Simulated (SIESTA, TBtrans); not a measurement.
# Transport through thiophenedithiolate between adatoms on two Pt(111) faces, 3 x 3 cell, part 2 of 3

A study of how the conductance of thiophenedithiolate between adatoms on two Pt(111) faces, 3 x 3 cell changes with the level of theory. The current runs along the third cell vector; the first and last atoms are layers of the leads.

SIESTA 5.4.2 and TBtrans 5.4.2; PBE, numerical atomic orbitals (DZP), PseudoDojo norm-conserving files converted to PSML; other levels are named step by step (the session's first sound run).

So far. Step 2 (The electrode): SIESTA lists orbital radii in bohr. The longest on the lead's atoms, 6.39 bohr, is 3.38 Å, so two such orbitals overlap up to 6.77 Å; the nearest atoms of layers two apart are 9.31 Å apart. The projectors of the pseudopotentials let the Hamiltonian reach a little farther than the overlap.

## 3. Self-consistent junction, 0 V, case PBE, DZP

This step: PBE, numerical atomic orbitals (DZP), PseudoDojo norm-conserving files converted to PSML; periodic run of the junction (SIESTA 5.4.2).

The junction runs as a periodic cell, and its Hamiltonian is saved for the transmission.

Input file DEV.fdf:

```
SystemLabel DEV
NumberOfAtoms 83
NumberOfSpecies 4
%block ChemicalSpeciesLabel
  1 78 Pt
  2 16 S
  3 1 H
  4 6 C
%endblock ChemicalSpeciesLabel
LatticeConstant 1.0 Ang
%block LatticeVectors
  8.421642 0.000000 0.000000
  4.210821 7.293356 0.000000
  0.000000 0.000000 28.314754
%endblock LatticeVectors
AtomicCoordinatesFormat Ang
%block AtomicCoordinatesAndAtomicSpecies
  0.000000 0.000000 1.146040 1
  1.403607 2.431119 1.146040 1
  2.807214 4.862237 1.146040 1
  2.807214 0.000000 1.146040 1
  4.210821 2.431119 1.146040 1
  5.614428 4.862237 1.146040 1
  5.614428 0.000000 1.146040 1
  7.018035 2.431119 1.146040 1
  8.421642 4.862237 1.146040 1
  1.403607 0.810373 3.438121 1
  2.807214 3.241491 3.438121 1
  4.210821 5.672610 3.438121 1
  4.210821 0.810373 3.438121 1
  5.614428 3.241491 3.438121 1
  7.018035 5.672610 3.438121 1
  7.018035 0.810373 3.438121 1
  8.421642 3.241491 3.438121 1
  9.825249 5.672610 3.438121 1
  2.807214 1.620746 5.730201 1
  4.210821 4.051864 5.730201 1
  5.614428 6.482983 5.730201 1
  5.614428 1.620746 5.730201 1
  7.018035 4.051864 5.730201 1
  8.421642 6.482983 5.730201 1
  8.421642 1.620746 5.730201 1
  9.825249 4.051864 5.730201 1
  11.228856 6.482983 5.730201 1
  4.210821 2.431119 7.793074 1
  5.989044 3.457807 8.935942 2
  8.235146 4.754628 10.541038 3
  6.354077 3.668566 10.635891 4
  7.459907 4.307035 11.151447 4
  5.328483 3.076416 11.865298 2
  7.459910 4.307034 12.579145 4
  6.354080 3.668564 13.094703 4
  8.235148 4.754629 13.189554 3
  5.989048 3.457803 14.794653 2
  4.210821 2.431119 15.937519 1
  1.403607 0.810373 18.000392 1
  2.807214 3.241491 18.000392 1
  4.210821 5.672610 18.000392 1
  4.210821 0.810373 18.000392 1
  5.614428 3.241491 18.000392 1
  7.018035 5.672610 18.000392 1
  7.018035 0.810373 18.000392 1
  8.421642 3.241491 18.000392 1
  9.825249 5.672610 18.000392 1
  2.807214 1.620746 20.292472 1
  4.210821 4.051864 20.292472 1
  5.614428 6.482983 20.292472 1
  5.614428 1.620746 20.292472 1
  7.018035 4.051864 20.292472 1
  8.421642 6.482983 20.292472 1
  8.421642 1.620746 20.292472 1
  9.825249 4.051864 20.292472 1
  11.228856 6.482983 20.292472 1
  0.000000 0.000000 22.584553 1
  1.403607 2.431119 22.584553 1
  2.807214 4.862237 22.584553 1
  2.807214 0.000000 22.584553 1
  4.210821 2.431119 22.584553 1
  5.614428 4.862237 22.584553 1
  5.614428 0.000000 22.584553 1
  7.018035 2.431119 22.584553 1
  8.421642 4.862237 22.584553 1
  1.403607 0.810373 24.876633 1
  2.807214 3.241491 24.876633 1
  4.210821 5.672610 24.876633 1
  4.210821 0.810373 24.876633 1
  5.614428 3.241491 24.876633 1
  7.018035 5.672610 24.876633 1
  7.018035 0.810373 24.876633 1
  8.421642 3.241491 24.876633 1
  9.825249 5.672610 24.876633 1
  2.807214 1.620746 27.168714 1
  4.210821 4.051864 27.168714 1
  5.614428 6.482983 27.168714 1
  5.614428 1.620746 27.168714 1
  7.018035 4.051864 27.168714 1
  8.421642 6.482983 27.168714 1
  8.421642 1.620746 27.168714 1
  9.825249 4.051864 27.168714 1
  11.228856 6.482983 27.168714 1
%endblock AtomicCoordinatesAndAtomicSpecies
XC.Functional GGA
XC.Authors PBE
PAO.BasisSize DZP
PAO.EnergyShift 0.01 Ry
PAO.SplitNorm 0.15
Mesh.Cutoff 300 Ry
ElectronicTemperature 300 K
Spin non-polarized
MaxSCFIterations 200
SCF.MustConverge true
SCF.DM.Tolerance 0.0001
SCF.H.Tolerance 0.001 eV
SCF.Mixer.Method Pulay
SCF.Mixer.Weight 0.05
SCF.Mixer.History 10
WriteMullikenPop 1
%block kgrid.MonkhorstPack
  4 0 0 0.0
  0 4 0 0.0
  0 0 2 0.0
%endblock kgrid.MonkhorstPack
%block TS.Elecs
  Left
  Right
%endblock TS.Elecs
%block TS.Elec.Left
  HS ELEC.TSHS
  chemical-potential Left
  semi-inf-direction -A3
  electrode-position 1
  bulk false
  Eta 0.0001 eV
  Out-of-core true
  tbt.Out-of-core false
%endblock TS.Elec.Left
%block TS.Elec.Right
  HS ELEC.TSHS
  chemical-potential Right
  semi-inf-direction +A3
  electrode-position end -1
  bulk false
  Eta 0.0001 eV
  Out-of-core true
  tbt.Out-of-core false
%endblock TS.Elec.Right
%block TS.ChemPots
  Left
  Right
%endblock TS.ChemPots
%block TS.ChemPot.Left
  mu V/2
  contour.eq
    begin
      C-Left
      T-Left
    end
%endblock TS.ChemPot.Left
%block TS.Contour.C-Left
  part circle
  from -120.0 eV + V/2 to -10 kT + V/2
  points 40
  method g-legendre
%endblock TS.Contour.C-Left
%block TS.Contour.T-Left
  part tail
  from prev to inf
  points 10
  method g-fermi
%endblock TS.Contour.T-Left
%block TS.ChemPot.Right
  mu -V/2
  contour.eq
    begin
      C-Right
      T-Right
    end
%endblock TS.ChemPot.Right
%block TS.Contour.C-Right
  part circle
  from -120.0 eV - V/2 to -10 kT - V/2
  points 40
  method g-legendre
%endblock TS.Contour.C-Right
%block TS.Contour.T-Right
  part tail
  from prev to inf
  points 10
  method g-fermi
%endblock TS.Contour.T-Right
TS.Elecs.Neglect.Principal true
TS.Contours.Eq.Pole 2.5 eV
%block TS.Contours.nEq
  neq
%endblock TS.Contours.nEq
%block TS.Contour.nEq.neq
  part line
  from -|V|/2 - 5 kT to |V|/2 + 5 kT
  delta 0.02 eV
  method mid-rule
%endblock TS.Contour.nEq.neq
SaveElectrostaticPotential true
DM.UseSaveDM true
SolutionMethod diagon
TS.HS.Save true
```

The run is started by

```bash
> OMP_NUM_THREADS=1 mpirun -n 4 siesta DEV.fdf > dzp.scf0.out
```

Output:

```text
[set-up: chosen lines alone; mixer, timer, moment and ruler lines and repeats of a warning are left out throughout]
                           *  WELCOME TO SIESTA  *
reinit: Reading from file DEV.fdf
reinit: System Label: DEV
Semicore shell(s) with  8 electrons included in the valence for Pt
# WARNING: This information might be incomplete!
siesta: System type = bulk
initatomlists: Number of atoms, orbitals, and projectors:     83  1507  2464
redata: Spin configuration                          = none
redata: Mesh Cutoff                                 =   300.0000 Ry
redata: Max. number of SCF Iter                     =      200
Total number of electrons:  1368.000000
siesta: k-grid: Number of k-points = 23
Attempting to read DM from file... Failed...
InitMesh: MESH = 80 x 80 x 300 = 1920000
InitMesh: Mesh cutoff (required, used) =   300.000   310.255 Ry
[...]
iscf     Eharris(eV)        E_KS(eV)     FreeEng(eV)     dDmax    Ef(eV) dHmax(eV)
   scf:    1  -259108.065780  -262664.001112  -262664.253855  1.878529  0.255611132.979895
   scf:    2  -208389.775483  -248481.891411  -248481.984088  2.081416 -0.895206357.768253
   scf:    3  -260538.955855  -264106.423827  -264106.701385  1.839227 -0.898492 53.887834
   scf:    4  -263798.697317  -264209.927863  -264210.179341  0.219431 -1.274817 38.478433
   scf:    5  -264054.305937  -264240.805891  -264241.076185  0.087817 -1.347492 39.346513
   scf:    6  -264304.791024  -264350.296649  -264350.625385  0.146553 -1.557065 19.604468
   scf:    7  -264401.559297  -264412.715387  -264413.044970  0.572238 -2.567487 18.270976
   scf:    8  -264432.929493  -264428.219194  -264428.540678  0.133918 -2.657762 12.169983
   scf:    9  -264428.256464  -264432.808271  -264433.123487  0.134229 -2.796364 11.067222
   scf:   10  -264455.623168  -264449.124529  -264449.463161  0.053683 -2.936198  3.864660
   scf:   11  -264451.954614  -264451.160735  -264451.504065  0.057528 -2.967803  1.013544
   scf:   12  -264451.439357  -264451.379258  -264451.723467  0.012409 -2.981319  0.737931
   scf:   13  -264451.590846  -264451.527797  -264451.872012  0.013767 -2.984049  0.401042
   scf:   14  -264451.690150  -264451.624071  -264451.969705  0.008565 -2.989675  0.350808
   scf:   15  -264451.659829  -264451.651208  -264451.997278  0.006008 -2.996640  0.241701
   scf:   16  -264451.658087  -264451.656902  -264452.003385  0.005366 -2.995164  0.104160
   scf:   17  -264451.659392  -264451.658432  -264452.005104  0.000887 -2.996177  0.068649
   scf:   18  -264451.659728  -264451.659172  -264452.006011  0.000510 -2.996448  0.056666
   scf:   19  -264451.660915  -264451.660115  -264452.007237  0.000998 -2.996478  0.048246
   scf:   20  -264451.661391  -264451.660818  -264452.008282  0.001063 -2.996345  0.030818
   scf:   21  -264451.661634  -264451.661266  -264452.009080  0.001089 -2.996136  0.025611
   scf:   22  -264451.661581  -264451.661436  -264452.009497  0.000838 -2.996171  0.021729
   scf:   23  -264451.661587  -264451.661520  -264452.009718  0.000475 -2.996558  0.014727
   scf:   24  -264451.661455  -264451.661498  -264452.009867  0.000569 -2.996964  0.017553
   scf:   25  -264451.661497  -264451.661504  -264452.009931  0.000250 -2.997371  0.008599
   scf:   26  -264451.661372  -264451.661441  -264452.009995  0.000431 -2.998034  0.008360
   scf:   27  -264451.661346  -264451.661395  -264452.010023  0.000268 -2.998670  0.004412
   scf:   28  -264451.661346  -264451.661371  -264452.010030  0.000111 -2.998989  0.003653
   scf:   29  -264451.661345  -264451.661358  -264452.010033  0.000115 -2.999326  0.002474
   scf:   30  -264451.661344  -264451.661352  -264452.010034  0.000119 -2.999627  0.002494
   scf:   31  -264451.661358  -264451.661355  -264452.010035  0.000038 -2.999700  0.001702
   scf:   32  -264451.661362  -264451.661359  -264452.010035  0.000013 -2.999711  0.001393
   scf:   33  -264451.661355  -264451.661357  -264452.010035  0.000021 -2.999779  0.001193
   scf:   34  -264451.661359  -264451.661358  -264452.010035  0.000010 -2.999806  0.000778
SCF Convergence by DM+H criterion
max |DM_out - DM_in|         :     0.0000104678
max |H_out - H_in|      (eV) :     0.0007778661
SCF cycle converged after 34 iterations
[...]
siesta: E_KS(eV) =          -264451.6614
[...]
Max    2.378014    constrained
[...]
[... cut ...]
[...]
siesta: Final energy (eV):
siesta:  Band Struct. =  -44664.221314
siesta:       Kinetic =   75737.064324
siesta:       Hartree =  644378.160196
siesta:         Edftu =       0.000000
siesta:       Eso     =       0.000000
siesta:    Ext. field =       0.000000
siesta:         Exch. =  -45374.613987
siesta:         Corr. =   -2938.372260
siesta:     Bulk bias =       0.000000
siesta:   Exch.-corr. =  -48312.986247
siesta:  Ion-electron =-1374379.571099
siesta:       Ion-ion =  438125.671468
siesta:       Ekinion =       0.000000
siesta: D3 dispersion =       0.000000
siesta:         Total = -264451.661358
siesta:         Fermi =      -2.999806
[...]
WARNING: BASIS_ENTHALPY and BASIS_HARRIS_ENTHALPY files are deprecated. They will be removed in future releases.
[...]
dhscf: Vacuum level (max, mean) =    1.974799    1.603929 eV
[...]
Job completed
Job completed
```

It took 54 min on 4 MPI ranks of Arm Neoverse V1, shared host; peak memory 1.9 GiB.

This step gave:

- free energy: -264452.0100 eV
- Fermi energy: -3.000 eV
- orbitals: 1507

This run is periodic; the leads' self-energies come in only at the next step. The largest force on an atom between the electrode layers is 3.3 eV/Å, so this geometry lies far from its minimum at this level.

## 4. T(E) at 0 V, case PBE, DZP

This step: PBE, numerical atomic orbitals (DZP), PseudoDojo norm-conserving files converted to PSML; Hamiltonian of the periodic cell between leads' self-energies (TBtrans 5.4.2).

T(E) comes from the Green function of the saved Hamiltonian with both leads attached, energy by energy.

Input file TBT.fdf:

```
TS.Voltage 0 eV
TBT.HS DEV.TSHS
%block TBT.k
  4 0 0 0.0
  0 4 0 0.0
  0 0 1 0.0
%endblock TBT.k
%block TBT.Contour.line
  from -1.02 eV to 1.02 eV
  delta 0.04 eV
  method mid-rule
%endblock TBT.Contour.line
TBT.T.Bulk true
TBT.DOS.Gf true
TBT.T.Eig 3
TBT.Elecs.Eta 0.0001 eV
%include DEV.fdf
```

The run is started by

```bash
> OMP_NUM_THREADS=1 mpirun -n 4 tbtrans TBT.fdf > dzp.tbt0.out
```

Output:

```text
[set-up: chosen lines alone; mixer, timer, moment and ruler lines and repeats of a warning are left out throughout]
                           *  WELCOME TO TBtrans  *
reinit: Reading from file TBT.fdf
reinit: System Label: DEV
tbt: Number of transport k-points = 10
tbt: Electronic temperature (reference)             =  300.0000 K
tbt: No applied bias
tbt:           >> Electrodes <<
tbt: >> Left
tbt:   Chemical shift                               =    0.000000 eV
tbt:   Electronic temperature                       =  300.000000 K
tbt:   Electrode self-energy imaginary Eta          =  0.1000E-03 eV
tbt: >> Right
tbt:   Chemical shift                               =    0.000000 eV
tbt:   Electronic temperature                       =  300.000000 K
tbt:   Electrode self-energy imaginary Eta          =  0.1000E-03 eV
ts:              >> TBtrans contour <<
 Left principal cell is perfect!
 Right principal cell is perfect!
Region (29): [A]-device
  [ 28 -- 56 ]
  [ 1 -- 27 ]
  [ 28 -- 33 ]
  [ 57 -- 83 ]
  [ 38 -- 56 ]
Region (2): [TRI] device region
tbt: [memory] sum of electrode and sparse: 61.553 MB
tbt: Estimated file size of DEV.TBT.nc: 2.958 MB
[...]
Currents (ensure entire Fermi function window):
Left -> Right, V [V] / I [A]:  0.00000     V /  0.00000     A
Left -> Right, V [V] / P [W]:  0.00000     V /  0.00000     W
```

Wall time 32 min (4 MPI ranks); peak memory 0.69 GiB.

This step gave:

| Property | Result |
| --- | --- |
| transmission at the Fermi level | 0.6855 |
| open channels of the lead | 16.23 |
| conductance | 0.6663 G₀ |

One spin. The transmission by energy, zero at the Fermi level:

| energy (eV) | transmission |
| --- | --- |
| -1.000 | 0.892 |
| -0.800 | 0.813 |
| -0.600 | 0.374 |
| -0.400 | 0.351 |
| -0.200 | 0.517 |
| -0.040 | 0.695 |
| 0.000 | 0.686 |
| 0.200 | 0.524 |
| 0.400 | 0.349 |
| 0.600 | 0.0564 |
| 0.800 | 0.0215 |
| 1.000 | 0.0125 |

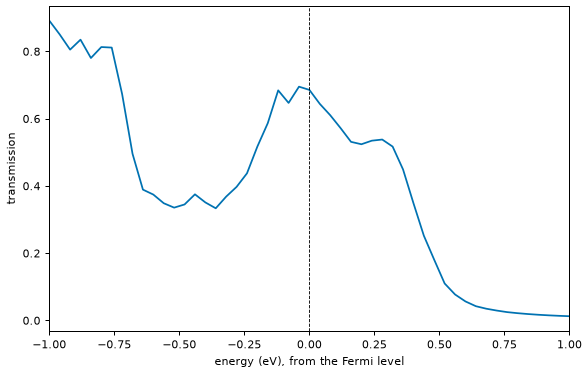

Transmission, plotted against energy.

At the mean Fermi level; k in fractions of b1, b2. Transmission by k:

| k1 | k2 | weight | t |
| --- | --- | --- | --- |
| -0.25 | -1.10e-17 | 0.125 | 0.744 |
| 0 | 0 | 0.0625 | 0.5637 |
| 0.5 | 2.20e-17 | 0.0625 | 0.9043 |
| -0.25 | 0.25 | 0.125 | 0.7365 |
| 0 | 0.25 | 0.125 | 0.744 |
| 0.25 | 0.25 | 0.125 | 0.6758 |
| 0.5 | 0.25 | 0.125 | 0.4639 |
| -0.25 | 0.5 | 0.125 | 0.4639 |
| 0 | 0.5 | 0.0625 | 0.9043 |
| 0.5 | 0.5 | 0.0625 | 0.9395 |

One spin. Table of open channels of the lead by energy, zero at the Fermi level:

| energy (eV) | open channels of the lead |
| --- | --- |
| -1.000 | 16.8 |
| -0.880 | 16.5 |
| -0.760 | 13.9 |
| -0.640 | 13.9 |
| -0.520 | 13.9 |
| -0.400 | 15.7 |
| -0.280 | 17.6 |
| -0.160 | 18.5 |
| -0.040 | 16.6 |
| 0.000 | 16.2 |
| 0.040 | 13.2 |
| 0.160 | 11.1 |
| 0.280 | 7.68 |
| 0.400 | 8.43 |
| 0.520 | 7.68 |
| 0.640 | 6.19 |
| 0.760 | 5.81 |
| 0.880 | 5.81 |
| 1.000 | 5.81 |

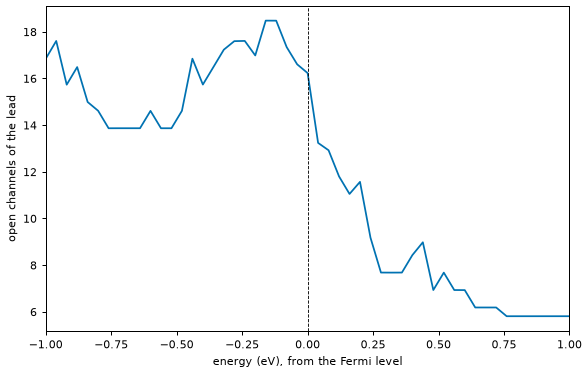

Open channels of the lead against energy.

The eigenchannel transmission by energy, zero at the Fermi level:

| energy (eV) | channel 1 | channel 2 | channel 3 |
| --- | --- | --- | --- |
| -1.000 | 0.818 | 0.0727 | 5.5e-4 |
| -0.920 | 0.751 | 0.0531 | 6.6e-4 |
| -0.800 | 0.756 | 0.0569 | 4.9e-4 |
| -0.720 | 0.649 | 0.0241 | 3.9e-4 |
| -0.600 | 0.352 | 0.0215 | 3.0e-4 |
| -0.520 | 0.315 | 0.0204 | 2.7e-4 |
| -0.400 | 0.330 | 0.0204 | 3.3e-4 |
| -0.320 | 0.348 | 0.0196 | 3.3e-4 |
| -0.200 | 0.500 | 0.0164 | 3.0e-4 |
| -0.120 | 0.666 | 0.0176 | 2.9e-4 |
| 0.000 | 0.674 | 0.0108 | 2.4e-4 |
| 0.120 | 0.566 | 0.00529 | 3.1e-4 |
| 0.200 | 0.520 | 0.00377 | 3.4e-4 |
| 0.320 | 0.515 | 0.00187 | 3.6e-4 |
| 0.400 | 0.346 | 0.00197 | 3.5e-4 |
| 0.480 | 0.179 | 0.00101 | 3.6e-4 |
| 0.600 | 0.0553 | 7.5e-4 | 3.3e-4 |
| 0.720 | 0.0282 | 8.1e-4 | 3.1e-4 |
| 0.800 | 0.0204 | 8.1e-4 | 3.1e-4 |
| 0.880 | 0.0157 | 8.2e-4 | 3.3e-4 |
| 1.000 | 0.0112 | 8.4e-4 | 3.7e-4 |

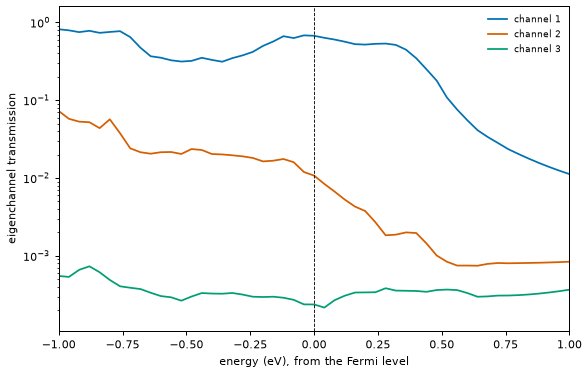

Eigenchannel transmission, plotted against energy.

The conductance is 0.666 G0. The largest eigenchannels at the Fermi level pass 0.67 and 0.011 (means over the transverse mesh). By hand: With G0 = 2e²/h = 77.48 µS, G = 0.666 × 77.48 µS = 51.6 µS, a resistance of 19.4 kΩ a cell.

(Continued in part 3 of 3.)

[Logs are printed without paths, hosts, clocks, repeated set-up lines and the standing remarks that a program may print on its own settings, such as how far it seeks lower states.]

[Hosts, paths, dates, database ids (printed as entryN), source tags and the programs' standing remarks are cut or masked in the printed files.]

[The hand estimate by Mott's formula is printed only where it lies within 25 % of the full integral.]
